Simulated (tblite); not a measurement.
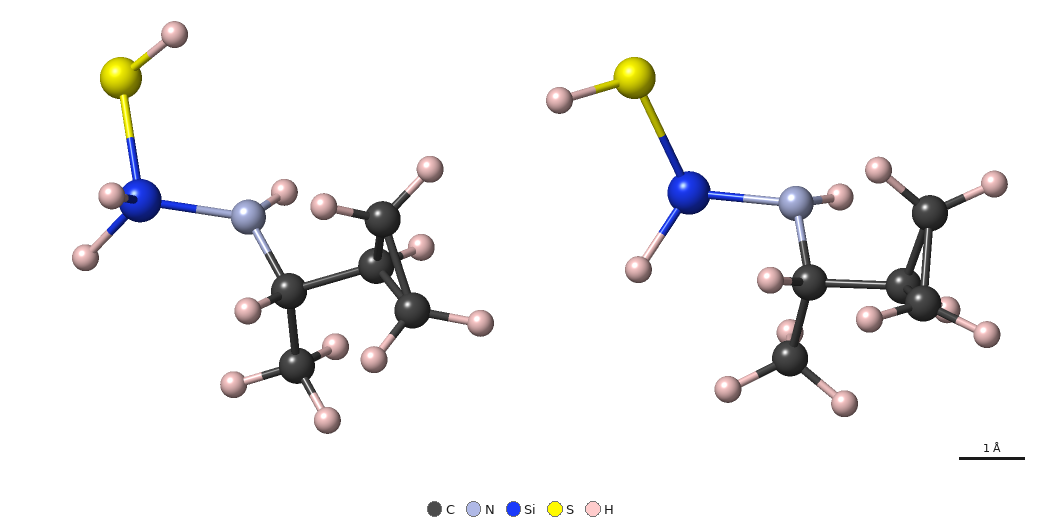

Two geometries of C₅H₁₃NSSi, drawn at one scale. One is the start of a relaxation, the other its converged end. Style: ball-and-stick. Shown at a tilt.

These are results of tblite 0.8.0, GFN2-xTB geometry optimisation, gas phase, not measurements. 

**Which one is relaxed?**

The left one is the relaxed one. Over 220 geometry steps the energy falls by 0.985 eV. An H atom moves most after the best rigid fit: 2.61 Å. By element the largest moves are H 2.61 Å, S 1.22 Å, Si 0.70 Å, C 0.58 Å, N 0.48 Å. Near-neighbour distances that change, for instance: H–S 1.407 → 1.323 Å, N–Si 1.763 → 1.706 Å, H–Si 1.501 → 1.461 Å, C–H 1.112 → 1.079 Å. Among the angles between lasting bonds that change: N–Si–H 106.0° → 119.1°, Si–S–H 108.1° → 96.5°, C–N–Si 112.3° → 123.6°. Among other motions, torsion angles change about S–Si by about 65°, C–C by about 45°, C–C by about 20°.

Timing: the GFN2-xTB geometry optimisation behind this (21 atoms in its input) needed 3.5 s (wall time) on one thread of Arm Neoverse N1, with a peak memory of 0.18 GiB. The host was shared with other jobs, which can slow a run.
